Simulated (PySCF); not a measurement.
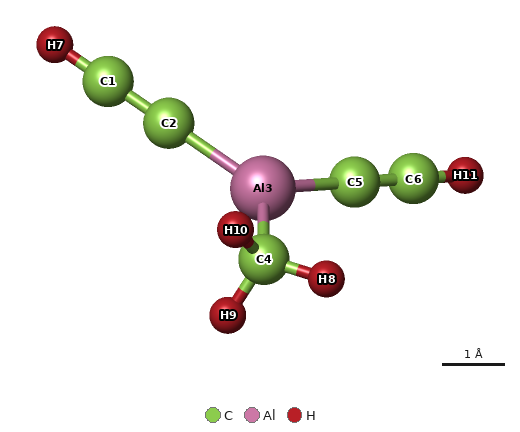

**Figure 1.** The structure as given in the input (ball-and-stick view, seen at a tilt; atoms are numbered from 1 in the order of the input). Sticks mark near contacts. Bond lengths as drawn: Al–C 1.91 to 1.94 Å, C–C 1.22 Å and C–H 1.08 to 1.10 Å.

## Two runs on C$_{5}$H$_{5}$Al

System: C$_{5}$H$_{5}$Al.
Method of run A: GIAO PBE0/6-31G* NMR shielding, non-relativistic, gas phase (PySCF 2.14.0).

The geometry comes from this level: PBE0-D3(BJ)/def2-SVP. Text and figures count atoms from 1; the logs count them from 0 in places.

The input, run A:
```
{"job": {"kind": "nmr", "xc": "PBE0", "basis": "6-31G*", "pop": true}, "charge": 0, "multiplicity": 1}
C      1.771996     2.510192     0.313861
C      1.078614     1.517692     0.150451
Al    -0.048210    -0.010036    -0.080163
C     -1.973873     0.186750    -0.230017
C      0.797837    -1.721827    -0.184357
C      1.330272    -2.819181    -0.254682
H      2.390651     3.379840     0.453377
H     -2.505945    -0.763533    -0.069403
H     -2.238124     0.546762    -1.239757
H     -2.365636     0.932408     0.480771
H      1.801193    -3.785008    -0.316393
```

The first line tells a small driver script what to run in PySCF; the rest is the geometry in Å.

Command:
```bash
OMP_NUM_THREADS=1 python <driver script> task.json out
```

Hardware: 1 CPU thread, shared host.

Output (run A):
```
coarse grid: 10160 points
cycle   1  E = -435.4427248145  dE =  4.226e-01  |g| = 5.802e-01  |ddm| = 3.382e+00
cycle   2  E = -435.4168366361  dE =  2.589e-02  |g| = 6.505e-01  |ddm| = 1.191e+00
cycle   3  E = -435.5198042830  dE = -1.030e-01  |g| = 2.434e-01  |ddm| = 6.751e-01
cycle   4  E = -435.5358731680  dE = -1.607e-02  |g| = 2.456e-02  |ddm| = 1.962e-01
cycle   5  E = -435.5360035386  dE = -1.304e-04  |g| = 1.120e-02  |ddm| = 2.970e-02
cycle   6  E = -435.5360389094  dE = -3.537e-05  |g| = 8.172e-04  |ddm| = 1.146e-02
cycle   7  E = -435.5360391017  dE = -1.924e-07  |g| = 2.318e-04  |ddm| = 1.130e-03
final grid: 94792 points
cycle   8  E = -435.4797410332  dE = -1.711e-05  |g| = 6.115e-03  |ddm| = 1.890e-02
cycle   9  E = -435.4797399454  dE =  1.088e-06  |g| = 6.605e-03  |ddm| = 1.135e-02
cycle  10  E = -435.4797513957  dE = -1.145e-05  |g| = 1.597e-03  |ddm| = 6.030e-03
cycle  11  E = -435.4797520638  dE = -6.681e-07  |g| = 3.358e-04  |ddm| = 1.394e-03
cycle  12  E = -435.4797520911  dE = -2.733e-08  |g| = 9.256e-05  |ddm| = 3.313e-04
cycle  13  E = -435.4797520934  dE = -2.285e-09  |g| = 2.453e-05  |ddm| = 9.533e-05
cycle  14  E = -435.4797520935  dE = -8.015e-11  |g| = 1.839e-05  |ddm| = 3.151e-05
converged SCF energy = -435.4797520935

GIAO shielding tensors (ppm)
atom      isotropic    diamagn.    paramagn.     s11        s22        s33       span
  0 C       98.320     272.823    -174.503     19.701     23.645    251.613    231.911
  1 C      108.736     250.653    -141.917     18.569     23.018    284.620    266.051
  2 Al     412.797     802.063    -389.267    326.239    442.582    469.569    143.330
  3 C      200.125     249.423     -49.298    191.682    201.946    206.747     15.066
  4 C      108.494     250.442    -141.948     18.360     22.676    284.446    266.085
  5 C       98.347     272.859    -174.512     19.628     23.784    251.629    232.001
  6 H       29.825      29.432       0.394     25.189     25.470     38.816     13.627
  7 H       32.231      29.020       3.211     27.847     29.909     38.937     11.090
  8 H       32.468      28.987       3.481     28.732     29.456     39.216     10.485
  9 H       32.286      29.077       3.209     28.107     29.762     38.990     10.882
 10 H       29.818      29.417       0.402     25.187     25.462     38.807     13.620
```

For run B the input was changed thus:
```diff
-"basis": "6-31G*"
+"basis": "IGLO-III"
```

How does run B compare with run A?

The total energy of run B is 67.6 kcal/mol lower, which measures the change of settings and not a stability. The HOMO goes from −7.67 to −8.00 eV. The LUMO goes from −1.42 to −1.64 eV. The dipole moment goes from 0.14 to 0.23 D. Of all shieldings, the largest change is that of Al3, by −52.1 ppm. The number of SCF iterations is the same. The basis functions go from 98 to 269.

Output (run B):
```
coarse grid: 10160 points
cycle   1  E = -435.4908960872  dE =  3.860e-01  |g| = 6.130e-01  |ddm| = 2.675e+00
cycle   2  E = -435.4484185873  dE =  4.248e-02  |g| = 7.187e-01  |ddm| = 9.530e-01
cycle   3  E = -435.5698348407  dE = -1.214e-01  |g| = 2.448e-01  |ddm| = 4.491e-01
cycle   4  E = -435.5852500189  dE = -1.542e-02  |g| = 4.070e-02  |ddm| = 1.119e-01
cycle   5  E = -435.5856395582  dE = -3.895e-04  |g| = 9.833e-03  |ddm| = 2.584e-02
cycle   6  E = -435.5856641164  dE = -2.456e-05  |g| = 1.673e-03  |ddm| = 7.166e-03
cycle   7  E = -435.5856648270  dE = -7.105e-07  |g| = 2.124e-04  |ddm| = 1.540e-03
final grid: 94792 points
cycle   8  E = -435.5874384442  dE = -6.482e-05  |g| = 6.616e-03  |ddm| = 3.522e-02
cycle   9  E = -435.5874373146  dE =  1.130e-06  |g| = 6.767e-03  |ddm| = 8.066e-03
cycle  10  E = -435.5874484329  dE = -1.112e-05  |g| = 8.064e-04  |ddm| = 3.957e-03
cycle  11  E = -435.5874484622  dE = -2.937e-08  |g| = 7.458e-04  |ddm| = 7.397e-04
cycle  12  E = -435.5874485986  dE = -1.364e-07  |g| = 1.484e-04  |ddm| = 3.230e-04
cycle  13  E = -435.5874486039  dE = -5.319e-09  |g| = 4.092e-05  |ddm| = 9.368e-05
cycle  14  E = -435.5874486042  dE = -2.850e-10  |g| = 2.503e-05  |ddm| = 2.803e-05
converged SCF energy = -435.5874486042

GIAO shielding tensors (ppm)
atom      isotropic    diamagn.    paramagn.     s11        s22        s33       span
  0 C       77.406     269.977    -192.571    -12.498     -5.999    250.716    263.214
  1 C       85.226     251.184    -165.958    -15.681    -13.566    284.926    300.607
  2 Al     360.732     808.101    -447.369    270.004    380.654    431.537    161.533
  3 C      193.089     247.057     -53.968    186.311    192.904    200.054     13.742
  4 C       85.131     251.028    -165.897    -15.906    -13.461    284.760    300.666
  5 C       77.490     269.887    -192.397    -12.667     -5.756    250.894    263.561
  6 H       29.285      31.168      -1.883     24.296     24.514     39.044     14.748
  7 H       31.603      27.822       3.782     27.446     29.124     38.239     10.794
  8 H       31.768      27.163       4.605     28.338     28.772     38.194      9.856
  9 H       31.636      27.654       3.982     27.701     29.046     38.161     10.461
 10 H       29.285      31.141      -1.856     24.296     24.516     39.043     14.747
```

The two runs side by side:

```csv
quantity,run A,run B
outcome,converged,converged
total energy (hartree),−435.479752,−435.587449
HOMO (eV),−7.67,−8.00
LUMO (eV),−1.42,−1.64
dipole moment (D),0.14,0.23
shielding of C1 (ppm),98.3,77.4
shielding of C2 (ppm),108.7,85.2
shielding of Al3 (ppm),412.8,360.7
shielding of C4 (ppm),200.1,193.1
shielding of C5 (ppm),108.5,85.1
shielding of C6 (ppm),98.3,77.5
shielding of H9 (ppm),32.5,31.8
SCF iterations,14,14
basis functions,98,269
wall time (shared host),6.3 s,26 s
```

Hardware for the timed runs behind this: one thread of Arm Neoverse V2. The machines were shared with other jobs.
